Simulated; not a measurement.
FH$_{7}$OSi$_{3}$

The calculation's input:

```
crystal:
  periodic: [false, false, false]
  atoms:
    - {symbol: O, position_ang: [0.292748, 2.005545, 0.324321]}
    - {symbol: Si, position_ang: [0.406198, 0.371702, 0.450656]}
    - {symbol: F, position_ang: [1.359346, -0.003026, 1.693026]}
    - {symbol: Si, position_ang: [-1.688037, -0.595346, 0.918458]}
    - {symbol: Si, position_ang: [1.430462, -0.357124, -1.528760]}
    - {symbol: H, position_ang: [-0.195451, 2.486293, 0.995444]}
    - {symbol: H, position_ang: [-1.547325, -2.045717, 1.214063]}
    - {symbol: H, position_ang: [-2.586650, -0.428236, -0.255827]}
    - {symbol: H, position_ang: [-2.312553, 0.079797, 2.091145]}
    - {symbol: H, position_ang: [2.740230, 0.317066, -1.728777]}
    - {symbol: H, position_ang: [1.640198, -1.828287, -1.459595]}
    - {symbol: H, position_ang: [0.537935, -0.057966, -2.680253]}
basis:
  gaussian: {orbitals: def2-TZVPP}
hamiltonian: {xc: pbe0, dispersion: d4}
output: {orbitals: {seedname: orbitals}}
```

Launched as:

```sh
dft run in.yaml --threads 4 --pin off --events-out ev --progress --plain --max-ram 10444MiB
```

Geometry: PBE0-D4/def2-TZVP.

All numbers below come from an electronic-structure code, RKS PBE0-D4/def2-TZVPP.

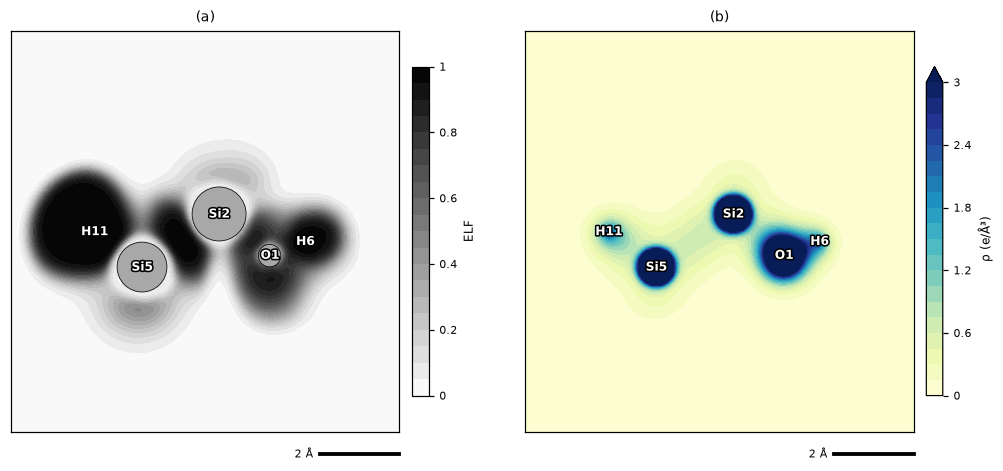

Figure 1. (a) electron localisation function; (b) electron density on the plane of atoms Si2, Si5 and H11. Grey discs cover the atomic cores in the ELF map.

Question: What does the map show?

Answer: Atoms in the plane: O, Si and H.
Si–O (1.64 Å): ρ at the midpoint is about 1.2 e/Å³; the ELF peaks at about 0.90 between the atoms (a polar covalent bond).
Si–Si (2.34 Å): ρ at the midpoint is about 0.66 e/Å³; the ELF peaks at about 1 between the atoms: a covalent bond.
O–H (0.96 Å): ρ is about 3.8 e/Å³ halfway; the ELF climbs to about 1 towards the hydrogen, as it does in any bond to H; a covalent bond by its length.
Si–H (1.49 Å): the density is about 0.8 e/Å³ at the midpoint; the ELF climbs to about 1 towards the hydrogen.
The ELF also peaks beside O1, away from the bonds: lone-pair regions.

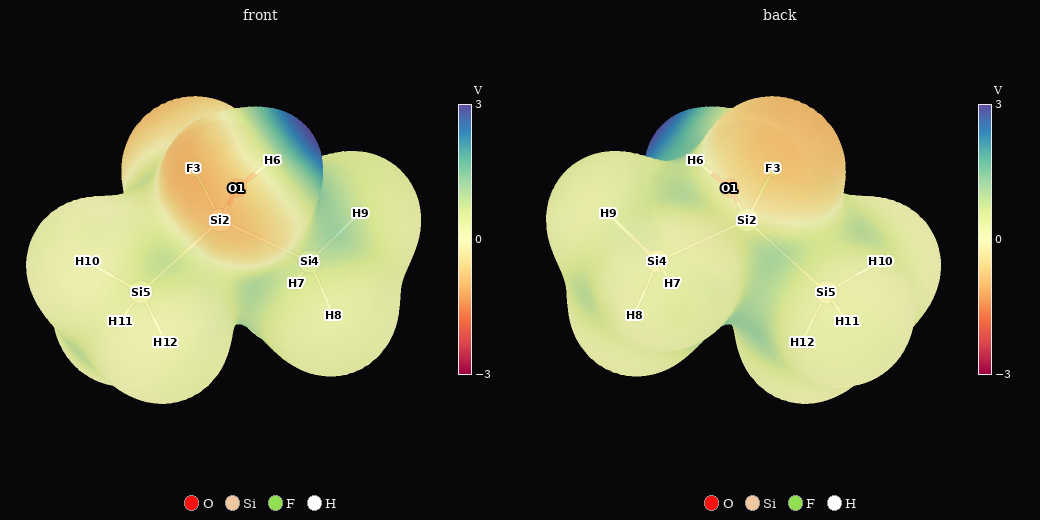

Figure 2. The electrostatic potential painted on the density surface at 0.002 e/bohr³, seen from the front and from behind; red is negative and blue positive.

Question: Which sites attract a positive test charge, and which a negative one?

Answer: A positive charge is drawn to the negative regions and a negative charge to the positive ones. The most negative region (about −1.0 V, or −23 kcal/mol for a unit charge) lies over O1, the most positive (about +2.8 V, or +65 kcal/mol for a unit charge) over H6. O1 is a likely acceptor of a hydrogen bond.

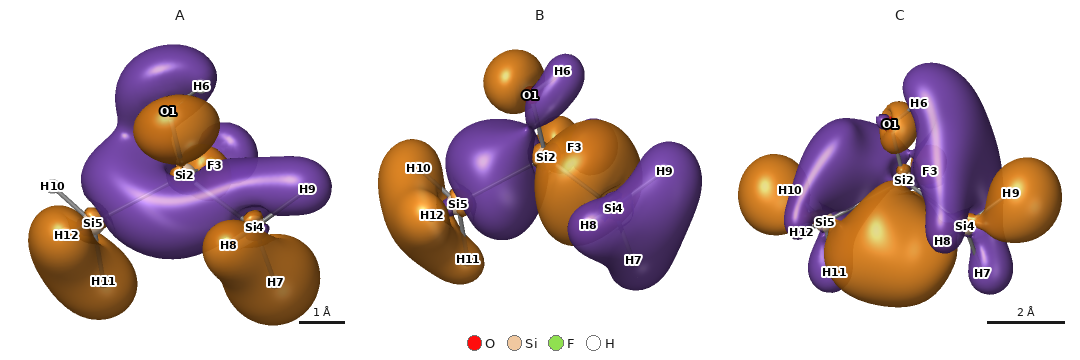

Figure 3. Three frontier orbitals at ±0.06 Å⁻³ᐟ² (orange and purple are the two phases), in no order.

Question: Which picture is the HOMO−1, the HOMO and the LUMO?

Answer: A is the HOMO−1 (−9.53 eV). Its weight (Hirshfeld) is mainly on O1 (about 25 %), Si2 (about 20 %), Si5 (about 15 %), Si4 (about 10 %) and F3 (about 5 %). B is the HOMO (−7.61 eV). It lies mainly on Si2 (about 30 %), Si4 (about 25 %), Si5 (about 20 %) and O1 (about 5 %). C is the LUMO (−0.80 eV). By Hirshfeld shares it lies mainly on Si2 (about 30 %), Si4 (about 20 %), Si5 (about 20 %) and H9 (about 5 %).

Question: What is the HOMO–LUMO gap?

Answer: 6.81 eV between the orbital energies.

Cost: the PBE0-D4/def2-TZVPP single point behind this (12 atoms in its input) needed 2.8 s of wall time on 4 threads of Intel Xeon Platinum 8581C. The host was shared, so the time is rough. The program was a development build.
